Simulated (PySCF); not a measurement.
# BH2Cl: frequency calculation

The run: frequency calculation of BH2Cl. Method and program: RKS PBE0-D4/def2-TZVP, density fitting (PySCF 2.14.0).

The geometry comes from this level: PBE0-D4/def2-TZVP.

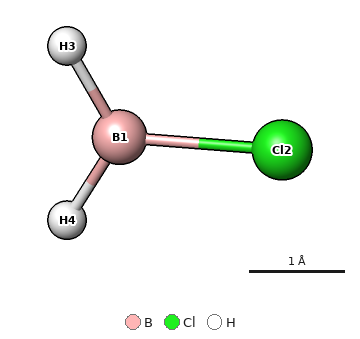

Fig. 1: The input geometry (ball-and-stick view, seen at a tilt; atoms are numbered from 1 in the order of the input). Bond lengths as drawn: B–Cl 1.73 Å and B–H 1.19 Å.

### Input
```python
import json, numpy as np
from pyscf import gto, scf, dft, mp, cc
EV, BOHR = 27.211386245988, 0.529177210903
mol = gto.M(atom="""
B 0.113125 0.131088 -0.837978
Cl 1.002026 -1.319345 -0.506771
H 0.680885 1.172319 -0.737669
H -1.030128 0.028928 -1.152770
""", basis="def2-tzvp", charge=0, spin=0, max_memory=8670, verbose=0)
def mean_field(mol, dm=None):
    mf = dft.RKS(mol, xc="pbe0").density_fit()
    mf.conv_tol = 1e-9; mf.grids.level = 4
    mf.kernel(dm0=dm)
    if not mf.converged: mf = mf.newton().run(mf.mo_coeff, mf.mo_occ)
    assert mf.converged
    return mf
def d4(mol):
    from pyscf.dispersion.dftd4 import DFTD4Dispersion
    real = gto.M(atom=[(mol.atom_pure_symbol(i), mol.atom_coord(i)) for i in range(4)], unit='B', charge=mol.charge, spin=None, basis='def2-svp', verbose=0)
    r = DFTD4Dispersion(real, xc="pbe0", atm=True).get_dispersion(grad=True); return r["energy"], r["gradient"]
def energy_and_gradient(mol, dm=None):
    mf = mean_field(mol, dm); e, g = d4(mol)
    return mf, (mf.e_tot + e) * EV, (mf.nuc_grad_method().kernel()[:4] + g) * EV / BOHR
out = {}
from pyscf.hessian import thermo
mf = mean_field(mol); n = mol.natm; h = mf.Hessian().kernel(); x0 = mol.atom_coords()
for i in range(n):
    for a in range(3):
        g = []
        for s in (1, -1):
            x = x0.copy(); x[i, a] += s * 0.005; g.append(d4(mol.set_geom_(x, unit='B', inplace=False))[1])
        h[i, :, a, :] += (g[0] - g[1]) / 0.01
for i in range(n): h[i, i] -= h[i].sum(0)  # translational sum rule: the analytic Hessian lacks the grid's response
w = thermo.harmonic_analysis(mol, h, imaginary_freq=False)['freq_wavenumber']; r = w[w > 0] * 1.239842e-4; T = [298.15, 498.15, 698.15, 898.15]
print("Vibrations: " + " ".join(f"{a:.2f}" for a in w) + f" cm⁻¹, zero-point energy {r.sum() / 2:.6f} eV")
A = [r.sum() / 2 + 8.617333e-5 * t * np.log(1 - np.exp(-r / 8.617333e-5 / t)).sum() for t in T]
out.update(energy=(mf.e_tot + d4(mol)[0]) * EV, converged=True, hessian=(h.transpose(0, 2, 1, 3).reshape(3 * n, -1) * EV / BOHR**2).round(5).tolist(), temperatures=T, free_energy=A)
out['s2'] = mf.spin_square()[0]; out['nelec'] = mol.nelec
print(f"Total energy {out['energy']:.6f} eV, <S^2> {out['s2']:.4f}")
json.dump(out, open("out.json", "w"), default=float)
```

Launch command:
```bash
OMP_NUM_THREADS=4 python run.py
```

### Log
```
Vibrations: 841.39 865.74 995.10 1217.69 2612.17 2726.31 cm⁻¹, zero-point energy 0.573948 eV
Total energy -13227.350732 eV, <S^2> 0.0000
```

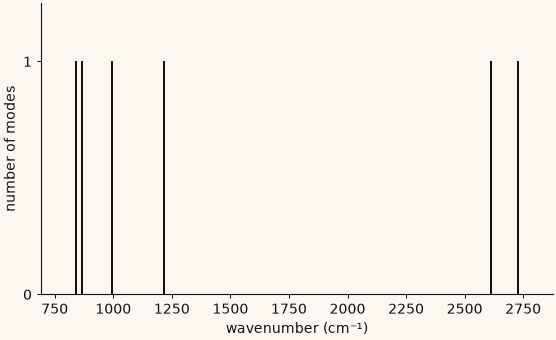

Fig. 2: Harmonic vibrational wavenumbers from the force constants; neighbouring modes closer than 9 cm⁻¹ are counted in one stick. 6 modes from 841 to 2726 cm⁻¹, none imaginary.

### Results in brief

| quantity | value |
| --- | --- |
| outcome | converged |
| total energy | −13227.3507 eV |
| hardware | 4 threads of Intel Xeon @ 2.50GHz, 180 GiB of memory available, shared host |
| wall time | 33 s (CPU time 99 s) |
| peak memory | 1.1 GiB |
